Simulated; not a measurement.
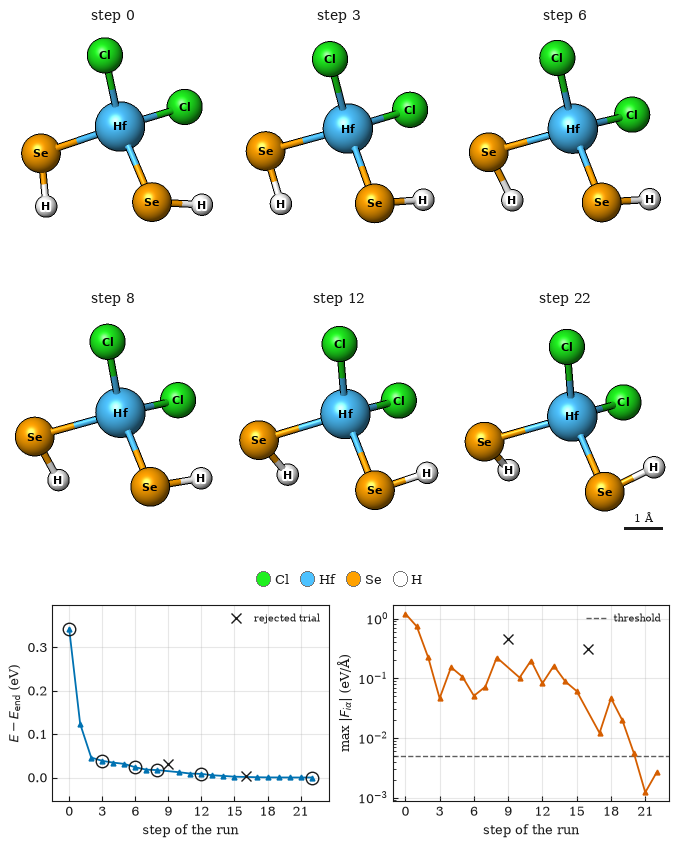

Frames of a relaxation of HfH2Se2Cl2, marked on the history of the run. A ball-and-stick model, seen at a tilt.

The start comes from GFN2-xTB.

These are results of RKS PBE0-D4/def2-TZVP, not measurements.

The input:
```yaml
crystal:
  periodic: [false, false, false]
  atoms:
    - {symbol: Cl, position_ang: [-1.725230, -1.369990, 1.005370]}
    - {symbol: Hf, position_ang: [0.076900, -0.637010, -0.146070]}
    - {symbol: Cl, position_ang: [1.241510, -2.512670, -0.590270]}
    - {symbol: Se, position_ang: [-0.398940, 0.545720, -2.309310]}
    - {symbol: Se, position_ang: [1.046970, 1.099190, 1.403070]}
    - {symbol: H, position_ang: [-0.442410, 1.917420, -1.903400]}
    - {symbol: H, position_ang: [0.201210, 0.957340, 2.540610]}
basis:
  gaussian: {orbitals: def2-TZVP}
hamiltonian: {xc: pbe0, dispersion: d4}
relax: {f_tol: 0.005, max_steps: 150}
```

Command:
```bash
dft run in.yaml --threads 4 --pin off --events-out ev --progress --plain --max-ram 11315MiB
```

### What happens along the run?

The largest move after the best rigid fit is that of H6, 0.88 Å. Largest moves by element: H 0.88 Å, Cl 0.72 Å, Se 0.48 Å, Hf 0.19 Å. Among the contacts that change: Hf2–Cl3 2.252 → 2.322 Å, Cl1–Hf2 2.261 → 2.327 Å, Se5–H7 1.425 → 1.476 Å, Se4–H6 1.431 → 1.476 Å. Among the angles between lasting bonds that change: Hf2–Se4–H6 102.3° → 86.2°, Hf2–Se5–H7 101.2° → 88.7°, Cl3–Hf2–Se5 119.7° → 110.7°. Among other motions, groups turn about Hf2–Se4 by about 55°, Hf2–Se5 by about 45°. Over 20 accepted moves (22 points after the start) the energy falls by 0.343 eV. Largest force component: 1.2 eV/Å at the start, 0.0026 eV/Å at the end. The line search rejected the trial steps at points 9, 16 of the run, counted from 0. From step 0 to 3: H6 moves most (0.25 Å), energy −0.305 eV. From step 3 to 6: H6 moves most (0.30 Å), energy −0.015 eV. From step 6 to 8: H atoms move most (0.22 Å), energy −0.006 eV. From step 8 to 12: H7 moves most (0.31 Å), energy −0.009 eV. From step 12 to 22: H atoms move most (0.24 Å), energy −0.008 eV.

```json
{"step": "0", "E − E(0), eV": "0.0000", "largest force component, eV/Å": "1.2106", "note": ""}
{"step": "1", "E − E(0), eV": "-0.2197", "largest force component, eV/Å": "0.7388", "note": ""}
{"step": "2", "E − E(0), eV": "-0.2970", "largest force component, eV/Å": "0.2231", "note": ""}
{"step": "3", "E − E(0), eV": "-0.3047", "largest force component, eV/Å": "0.0462", "note": ""}
{"step": "4", "E − E(0), eV": "-0.3088", "largest force component, eV/Å": "0.1533", "note": ""}
{"step": "5", "E − E(0), eV": "-0.3117", "largest force component, eV/Å": "0.1058", "note": ""}
{"step": "6", "E − E(0), eV": "-0.3195", "largest force component, eV/Å": "0.0508", "note": ""}
{"step": "7", "E − E(0), eV": "-0.3250", "largest force component, eV/Å": "0.0720", "note": ""}
{"step": "8", "E − E(0), eV": "-0.3259", "largest force component, eV/Å": "0.2228", "note": ""}
{"step": "9", "E − E(0), eV": "-0.3111", "largest force component, eV/Å": "0.4513", "note": "rejected"}
{"step": "10", "E − E(0), eV": "-0.3309", "largest force component, eV/Å": "0.1026", "note": ""}
{"step": "11", "E − E(0), eV": "-0.3340", "largest force component, eV/Å": "0.1983", "note": ""}
{"step": "12", "E − E(0), eV": "-0.3347", "largest force component, eV/Å": "0.0825", "note": ""}
{"step": "13", "E − E(0), eV": "-0.3379", "largest force component, eV/Å": "0.1621", "note": ""}
{"step": "14", "E − E(0), eV": "-0.3394", "largest force component, eV/Å": "0.0884", "note": ""}
{"step": "15", "E − E(0), eV": "-0.3412", "largest force component, eV/Å": "0.0609", "note": ""}
{"step": "16", "E − E(0), eV": "-0.3388", "largest force component, eV/Å": "0.3121", "note": "rejected"}
{"step": "17", "E − E(0), eV": "-0.3424", "largest force component, eV/Å": "0.0121", "note": ""}
{"step": "18", "E − E(0), eV": "-0.3428", "largest force component, eV/Å": "0.0464", "note": ""}
{"step": "19", "E − E(0), eV": "-0.3430", "largest force component, eV/Å": "0.0196", "note": ""}
{"step": "20", "E − E(0), eV": "-0.3430", "largest force component, eV/Å": "0.0056", "note": ""}
{"step": "21", "E − E(0), eV": "-0.3430", "largest force component, eV/Å": "0.0012", "note": ""}
{"step": "22", "E − E(0), eV": "-0.3431", "largest force component, eV/Å": "0.0026", "note": ""}
```

Timing: the PBE0-D4/def2-TZVP relaxation behind this (7 atoms in its input) took 3 min (wall time) on 4 threads of Arm Neoverse V1. The host was shared, and the program was a development build.
